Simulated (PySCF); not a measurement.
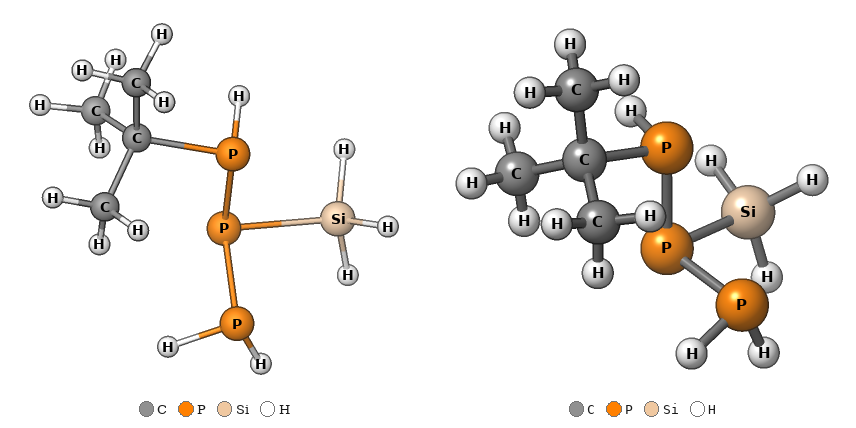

Two views of one molecule.

Computed geometry: GFN2-xTB optimisation. No frequency run is at hand to confirm it as a minimum.

**Give the formula.**

C4H15P3Si, 23 atoms: 4 carbon, 15 hydrogen, 3 phosphorus and 1 silicon.

**Give the symmetry (Schoenflies symbol).**

C1.

**Does it have rings?**

It has no ring.

**What is its SMILES?**

CC(C)(C)PP([SiH3])P

More results for the same structure follow; atom numbers are the same in all pictures, views and colours differ.

NMR shielding

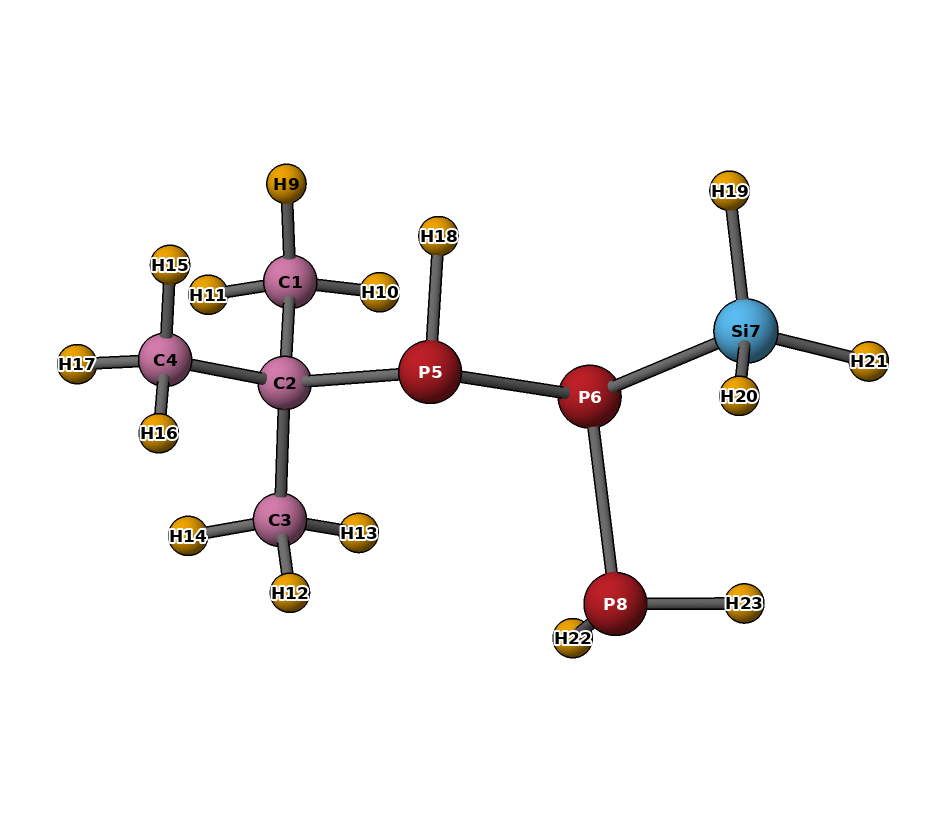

The questions are on isotropic NMR shieldings of the P atoms. No frequency run is at hand to confirm it as a minimum. Method: GIAO PBE0/pcSseg-1 NMR shielding, non-relativistic, gas phase (PySCF 2.14.0).

List the isotropic NMR shieldings of the P atoms.

```tsv
atom	σ (ppm)
P5	366.2
P6	544.0
P8	526.8
```

Electronic properties

No frequency run is at hand to confirm it as a minimum. Properties computed with PBE0/pcSseg-1, gas phase (PySCF 2.14.0).

What does the calculation give?

- dipole moment: 1.04 D
- HOMO energy (Kohn–Sham orbital): −6.26 eV
- LUMO energy (Kohn–Sham orbital): −0.23 eV
- HOMO–LUMO gap: 6.03 eV

Bond orders

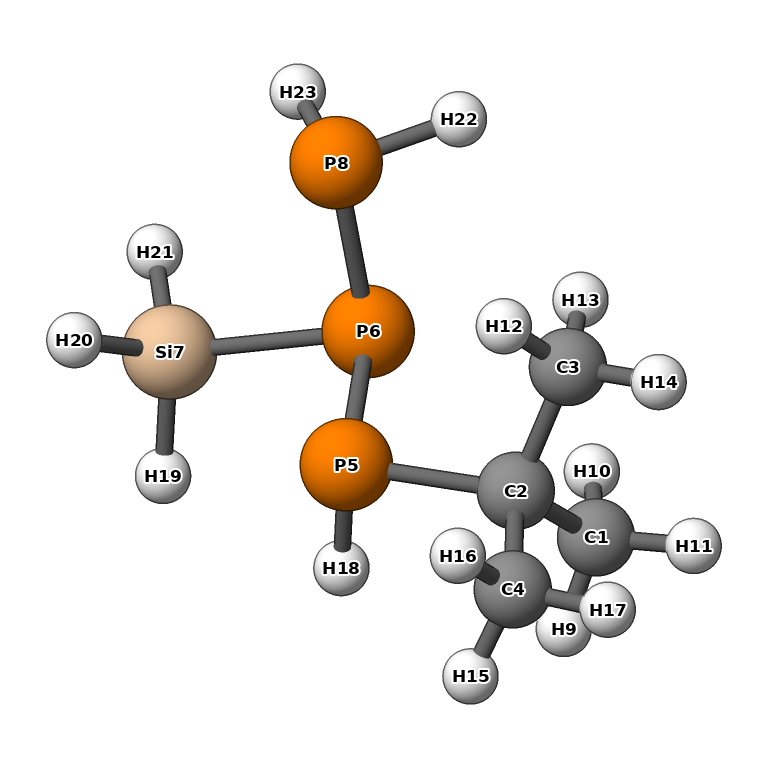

The thickness of each stick grows with its Mayer bond order. No frequency run is at hand to confirm it as a minimum. Level of theory: PBE0/pcSseg-1 (PySCF 2.14.0).

List the Mayer bond orders of C1–C2, C2–C3, C2–C4, C2–P5, P5–P6, P6–Si7, P6–P8 (bonds between heavy atoms, one of each equivalent set).

```
  bond  Mayer order  length (Å)
 C1–C2         0.99       1.526
 C2–C3         0.99       1.529
 C2–C4         1.01       1.531
 C2–P5         0.93       1.894
 P5–P6         0.96       2.176
P6–Si7         0.88       2.259
 P6–P8         0.98       2.172
```

Charges

The questions are on IAO charges. No frequency run is at hand to confirm it as a minimum. Level of theory: PBE0/pcSseg-1, gas phase (PySCF 2.14.0).

Give the IAO charges atom by atom.

```
atom  value (e)
  C1      −0.42
  C2      −0.09
  C3      −0.42
  C4      −0.42
  P5       0.14
  P6      −0.14
 Si7       0.41
  P8       0.02
  H9       0.14
 H10       0.14
 H11       0.14
 H12       0.14
 H13       0.13
 H14       0.14
 H15       0.14
 H16       0.14
 H17       0.14
 H18      −0.03
 H19      −0.10
 H20      −0.10
 H21      −0.10
 H22      −0.01
 H23      −0.01
```

The geometry is semi-empirical. Around P, Si such bond lengths and angles can be off by a tenth of an ångström or more and by several degrees, and values that hang on the shape move with them.

The PBE0/pcSseg-1 NMR shielding run behind this (23 atoms in its input) took 82 s of wall time on one thread (processor not recorded).
